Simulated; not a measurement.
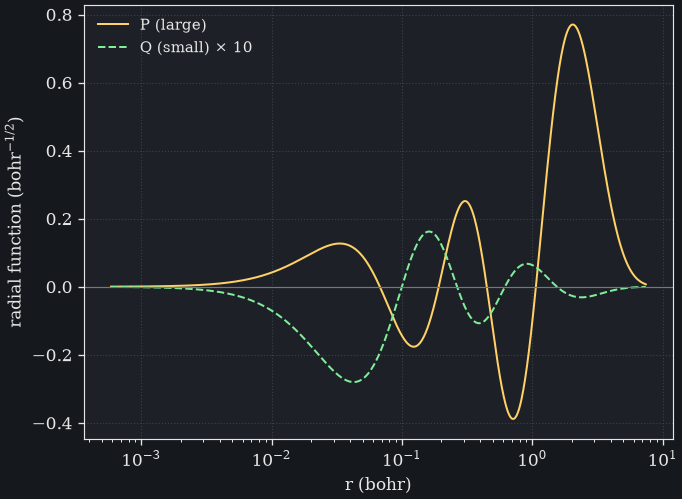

The radon ion Rn²⁺ in the configuration [Xe] 4f14 5d10 6s2 6p4 (open shells shared over both j by 2j + 1). Theory: Dirac Kohn-Sham, PBE, spin-unpolarised, spherical densities, finite nucleus (computed with the in-house radial solver).

```
Z 86
configuration [Hg] 6p4
relativity Dirac
functional pbe,pbe
spin unpolarised
j_filling average
nucleus finite rms 5.6915 fm
c 137.035999084
```

The plot shows the large and small radial components of one occupied spinor.

Which spinor (n, l, j) is it?

It is 6p3/2. The spinor has κ = −2: the large component has l = 1 and 4 radial nodes (r = 0.0677, 0.191, 0.448 and 1.07 bohr), the small one has l = 2. The small component carries 0.011 % of the norm; ⟨r⟩ = 2.32 bohr and the eigenvalue is −23.8 eV. The nodes of P give n − l − 1 and its extent picks the shell; Q has as many nodes as P for κ < 0 and one more for κ > 0.

Cost: the run behind this took 0.19 s (wall time) on one thread (processor not recorded).
